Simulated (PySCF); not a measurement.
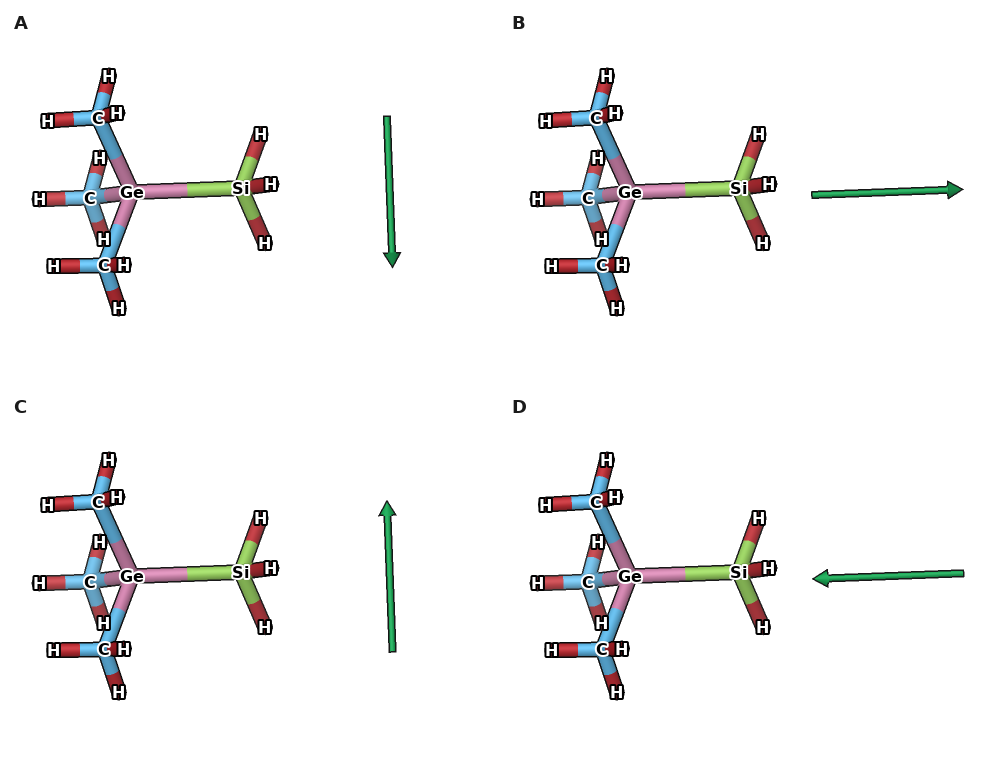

The same molecule four times, each with an arrow. Computed geometry: GFN2-xTB optimisation. No frequency run is at hand to confirm it as a minimum. Level of theory: B3LYP/def2-SVPD, gas phase (PySCF 2.14.0).

### Which arrow points along the dipole moment, from the negative to the positive end?

D. The dipole moment is 0.61 D.

The geometry is semi-empirical. Around Ge, Si such bond lengths and angles can be off by a tenth of an ångström or more and by several degrees, and values that hang on the shape move with them.

The TDDFT B3LYP/def2-SVPD run behind this (17 atoms in its input) took 76 s of wall time on one thread of Arm Neoverse N1, with a peak memory of 1 GiB. The host was shared with other jobs.
